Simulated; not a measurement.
# Work function of Pt(111)-(2x2)-Sn, hcp site

A slab of Pt(111)-(2x2)-Sn, hcp site between vacuum on both sides (PBE-D3(BJ), 12 × 12 k-points in the plane). The curve is the electrostatic potential energy of an electron, averaged over planes parallel to the surface; zero is the Fermi level.

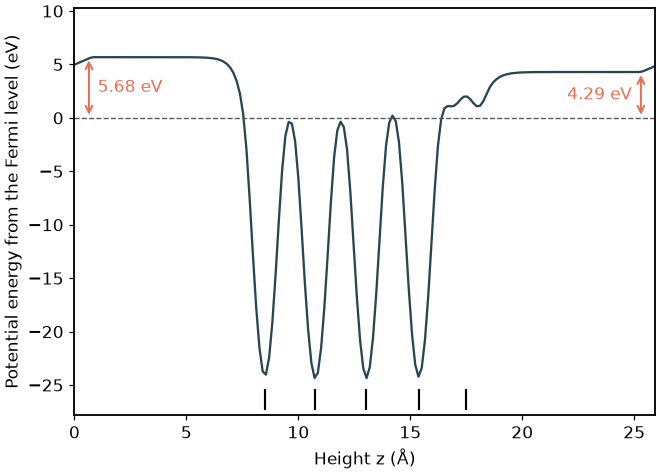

Away from the slab the potential is flat, and its height above the Fermi level is the work function: 4.29 eV on the upper face and 5.68 eV on the lower one. The difference of 1.39 eV is the step that the slab's dipole makes between its two sides. The kink at the cell's edge is the counter-step of the dipole correction. The ticks at the foot mark the five atomic layers, 9.0 Å from the first to the last. Near the atoms the curve depends on how their cores are smoothed; only its flat parts count here. With so few layers the work function can still change by about a tenth of an eV as the slab grows.

Values given without a source come from calculations.

Measured cost: 63 s on 8 threads of Arm Neoverse V2, shared host (SCF and DOS, PBE-D3(BJ), SnPt16, 17 atoms, k-mesh 12×12×1, cutoff 420 eV).
